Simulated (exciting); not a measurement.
## Core excitons at the O K edge of ZnGeO3

Wanted: the near-edge spectrum and the bound core excitons at the O K edge of ZnGeO3.

Method: X-ray absorption, core-level Bethe-Salpeter equation, exchange and statically screened direct term, Tamm-Dancoff, all-electron LAPW+lo LDA, in exciting sodium.

**1. Starting point**

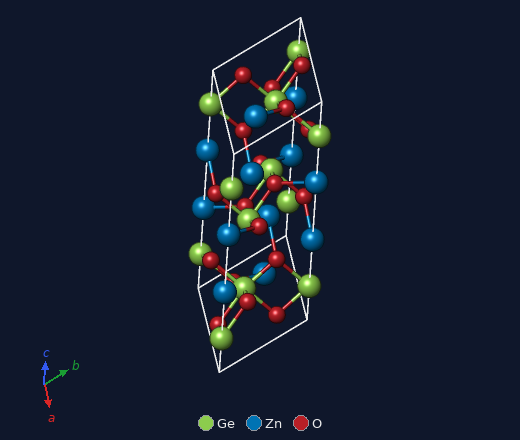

The cell as given, from a free direction (germanium green, zinc blue, oxygen red). This picture shows the conventional cell, with its axes. Bonds to atoms that aren't drawn are left out. Some periodic images of atoms are drawn too.

As a file:

```xyz
10
Lattice="2.5227 1.4565 4.6942 -2.5227 1.4565 4.6942 0.0000 -2.9129 4.6942" Properties=species:S:1:pos:R:3 pbc="T T T"
Ge    0.0000    0.0000   11.8808
Ge    0.0000    0.0000    2.2018
Zn    0.0000    0.0000    8.8950
Zn    0.0000    0.0000    5.1876
O    -1.8654    0.0669    8.1151
O     0.8747   -1.6489    8.1151
O     0.9906    1.5820    8.1151
O    -0.8747    1.6489    5.9675
O     1.8654   -0.0669    5.9675
O    -0.9906   -1.5820    5.9675
```

Differences between curves are given as r.m.s. difference over r.m.s. height.

**2. Ground state**

The species files are the program's own, with muffin-tin radii set in the input.

Input file input.xml:

```
<input>
  <title>ZnGeO3</title>
  <structure speciespath="." autormt="false" epslat="1.0e-5">
    <crystal>
      <basevect>4.7671893832 2.7523380738 8.8707542300</basevect>
      <basevect>-4.7671893832 2.7523380738 8.8707542300</basevect>
      <basevect>0.0000000000 -5.5046761473 8.8707542300</basevect>
    </crystal>
    <species speciesfile="Ge.xml" rmt="2.020">
      <atom coord="0.8436530000 0.8436530000 0.8436530000"/>
      <atom coord="0.1563470000 0.1563470000 0.1563470000"/>
    </species>
    <species speciesfile="Zn.xml" rmt="2.124">
      <atom coord="0.6316330000 0.6316330000 0.6316330000"/>
      <atom coord="0.3683670000 0.3683670000 0.3683670000"/>
    </species>
    <species speciesfile="O.xml" rmt="1.465">
      <atom coord="0.2141820000 0.9536280000 0.5609330000"/>
      <atom coord="0.5609330000 0.2141820000 0.9536280000"/>
      <atom coord="0.9536280000 0.5609330000 0.2141820000"/>
      <atom coord="0.4390670000 0.7858180000 0.0463720000"/>
      <atom coord="0.7858180000 0.0463720000 0.4390670000"/>
      <atom coord="0.0463720000 0.4390670000 0.7858180000"/>
    </species>
  </structure>
  <groundstate do="fromscratch" xctype="LDA_PW" ngridk="3 3 3" rgkmax="6.5" gmaxvr="14" nempty="8" swidth="0.001" maxscl="100" epsengy="1e-5"/>
</input>
```

Command:

```console
$ OMP_NUM_THREADS=1 mpirun -n 2 exciting
```

The log of the run:

```text
EXCITING SODIUM started
********************************************************************************
* Ground-state run starting from atomic densities                              *
********************************************************************************
+ Starting initialization                                                      +
 Lattice vectors (cartesian) :
      4.7671893832      2.7523380738      8.8707542300
     -4.7671893832      2.7523380738      8.8707542300
      0.0000000000     -5.5046761473      8.8707542300
 Reciprocal lattice vectors (cartesian) :
      0.6590031151      0.3804756259      0.2361011305
     -0.6590031151      0.3804756259      0.2361011305
      0.0000000000     -0.7609512517      0.2361011305
 Unit cell volume                           :     698.3545715681
 Brillouin zone volume                      :       0.3551923672
 Species :    1 (Ge)
     parameters loaded from                 :    Ge.xml
     name                                   :    germanium
     nuclear charge                         :     -32.00000000
     electronic charge                      :      32.00000000
     atomic mass                            :  132359.93290000
     muffin-tin radius                      :       2.02000000
     # of radial points in muffin-tin       :     350
     atomic positions (lattice) :
       1 :   0.00000000  0.00000000  0.00000000
       2 :   0.31269400  0.31269400  0.31269400
 Species :    2 (Zn)
     parameters loaded from                 :    Zn.xml
     name                                   :    zinc
     nuclear charge                         :     -30.00000000
     electronic charge                      :      30.00000000
     atomic mass                            :  119198.67800000
     muffin-tin radius                      :       2.12400000
     # of radial points in muffin-tin       :     350
     atomic positions (lattice) :
       1 :   0.78798000  0.78798000  0.78798000
       2 :   0.52471400  0.52471400  0.52471400
 Species :    3 (O)
     parameters loaded from                 :    O.xml
     name                                   :    oxygen
     nuclear charge                         :      -8.00000000
     electronic charge                      :       8.00000000
     atomic mass                            :   29165.12203000
     muffin-tin radius                      :       1.46500000
     # of radial points in muffin-tin       :     250
     atomic positions (lattice) :
       1 :   0.37052900  0.10997500  0.71728000
       2 :   0.71728000  0.37052900  0.10997500
       3 :   0.10997500  0.71728000  0.37052900
       4 :   0.59541400  0.94216500  0.20271900
       5 :   0.94216500  0.20271900  0.59541400
       6 :   0.20271900  0.59541400  0.94216500
 Total number of atoms per unit cell        :      10
 Spin treatment                             :    spin-unpolarised
 Number of Bravais lattice symmetries       :      12
 Number of crystal symmetries               :       6
 k-point grid                               :       3    3    3
 Total number of k-points                   :       6
 k-point set is reduced with crystal symmetries
 R^MT_min * |G+k|_max (rgkmax)              :       6.50000000
 Species with R^MT_min                      :       3 (O)
 Maximum |G+k| for APW functions            :       4.43686007
 Maximum |G| for potential and density      :      14.00000000
 G-vector grid sizes                        :      48    48    48
 Total number of G-vectors                  :   32313
 Maximum angular momentum used for
     APW functions                          :       8
     computing H and O matrix elements      :       8
     potential and density                  :       8
     inner part of muffin-tin               :       2
 Total nuclear charge                       :    -172.00000000
 Total electronic charge                    :     172.00000000
 Total core charge                          :      72.00000000
 Total valence charge                       :     100.00000000
 Number of empty states                     :       8
 Total number of valence states             :      59
 Maximum Hamiltonian size                   :    1115
 Maximum number of plane-waves              :    1039
 Total number of local-orbitals             :      76
 Exchange-correlation type                  :       3
     Perdew-Wang, Phys. Rev. B 45, 13244 (1992)
 Smearing scheme                            :    Gaussian
 Smearing width                             :       0.00100000
 Using multisecant Broyden potential mixing
+ Ending initialization                                                        +
********************************************************************************
* Groundstate module started                                                   *
********************************************************************************
 Output level for this task is set to normal
+ Self-consistent loop started                                                 +
 Density and potential initialised from atomic data
+ SCF iteration number :    1                                                  +
 Total energy                               :     -8219.50180142
 _______________________________________________________________
 Fermi energy                               :         0.17064001
 Kinetic energy                             :      8387.79670333
 Coulomb energy                             :    -16266.20873741
 Exchange energy                            :      -326.54440503
 Correlation energy                         :       -14.54536231
 DOS at Fermi energy (states/Ha/cell)       :         0.00000000
 Electron charges :
     core                                   :        72.00000000
     core leakage                           :         0.00702591
     valence                                :       100.00000000
     interstitial                           :        14.51975931
     charge in muffin-tin spheres :
                  atom     1    Ge          :        29.23070916
                  atom     2    Ge          :        29.23070916
                  atom     3    Zn          :        28.07682947
                  atom     4    Zn          :        28.07682947
                  atom     5     O          :         7.14419390
                  atom     6     O          :         7.14419390
                  atom     7     O          :         7.14419390
                  atom     8     O          :         7.14419390
                  atom     9     O          :         7.14419390
                  atom    10     O          :         7.14419390
     total charge in muffin-tins            :       157.48024069
     total charge                           :       172.00000000
 Estimated fundamental gap                  :         0.10096167
        valence-band maximum at    3      0.3333  0.3333  0.0000
     conduction-band minimum at    1      0.0000  0.0000  0.0000
[... further iterations ...]
| Convergence targets achieved. Performing final SCF iteration                 +
 Total energy                               :     -8228.29629594
 _______________________________________________________________
 Fermi energy                               :         0.19579104
 Kinetic energy                             :      8376.55121039
 Coulomb energy                             :    -16264.71000002
 Exchange energy                            :      -325.63626207
 Correlation energy                         :       -14.50124423
 DOS at Fermi energy (states/Ha/cell)       :         0.00000000
 Electron charges :
     core                                   :        72.00000000
     core leakage                           :         0.00676756
     valence                                :       100.00000000
     interstitial                           :        15.91892524
     charge in muffin-tin spheres :
                  atom     1    Ge          :        29.56532977
                  atom     2    Ge          :        29.56532977
                  atom     3    Zn          :        28.32715110
                  atom     4    Zn          :        28.32715110
                  atom     5     O          :         6.71601883
                  atom     6     O          :         6.71601883
                  atom     7     O          :         6.71601883
                  atom     8     O          :         6.71601883
                  atom     9     O          :         6.71601883
                  atom    10     O          :         6.71601883
     total charge in muffin-tins            :       156.08107476
     total charge                           :       172.00000000
 Estimated fundamental gap                  :         0.07491703
        valence-band maximum at    2      0.3333  0.0000  0.0000
     conduction-band minimum at    1      0.0000  0.0000  0.0000
+ Self-consistent loop stopped                                                 +
 STATE.OUT is written
********************************************************************************
* Groundstate module stopped                                                   *
********************************************************************************
 Total time spent (seconds)                 :       180.62
| EXCITING SODIUM stopped                                                      =
```

The job ended after 3 min (2 MPI ranks of Arm Neoverse V1, shared host).

The mesh shows a gap of 2.04 eV. Core levels (Dirac, from the valence top):

```
atom  level  energy (eV)
  Ge  2s1/2      -1362.5
  Ge  2p1/2      -1212.5
  Ge  2p3/2      -1180.7
  Ge  3s1/2       -161.4
  Ge  3p1/2       -112.0
  Ge  3p3/2       -107.7
  Zn  2s1/2      -1149.3
  Zn  2p1/2      -1012.6
  Zn  2p3/2       -988.8
  Zn  3s1/2       -122.2
   O  1s1/2       -500.4
```

**3. A richer basis for the empty states**

Each species file gets more local orbitals, built from u and its energy derivative at 0.15 Ha and u at 0.9 Ha.

input.xml is that of step 2.

Input file SPECIES.xml, added lines:

```
<lo l="L">  <!-- L = 0, 1, 2 -->
  <wf matchingOrder="0" trialEnergy="0.1500" searchE="false"/>
  <wf matchingOrder="1" trialEnergy="0.1500" searchE="false"/>
  <wf matchingOrder="0" trialEnergy="0.9000" searchE="false"/>
</lo>
```

Command:

```console
$ OMP_NUM_THREADS=1 mpirun -n 2 exciting
```

The log of the run:

```text
EXCITING SODIUM started
********************************************************************************
* Ground-state run starting from atomic densities                              *
********************************************************************************
+ Starting initialization                                                      +
[... lattice and species ...]
 Spin treatment                             :    spin-unpolarised
 Number of Bravais lattice symmetries       :      12
[...]
valence-band maximum at    2      0.3333  0.0000  0.0000
     conduction-band minimum at    1      0.0000  0.0000  0.0000
+ Self-consistent loop stopped                                                 +
 STATE.OUT is written
********************************************************************************
* Groundstate module stopped                                                   *
********************************************************************************
 Total time spent (seconds)                 :       191.80
| EXCITING SODIUM stopped                                                      =
[key lines of the parts left out:]
Total energy                               :     -8228.29963136
Fermi energy                               :         0.19639705
```

It took 3.2 min on 2 MPI ranks.

Against the first ground state the total energy moves by -9 meV an atom and the gap by 0.00 eV.

[end of part 1 of 3]

[Banner, clock and machine lines of the logs are left out without a mark of their own.]

[Logs are printed without paths, hosts, clocks, repeated set-up lines and the standing remarks that a program may print on its own settings, such as how far it seeks lower states.]

[Hosts, paths, dates, database ids (printed as entryN), source tags and the programs' standing remarks are cut or masked in the printed files.]
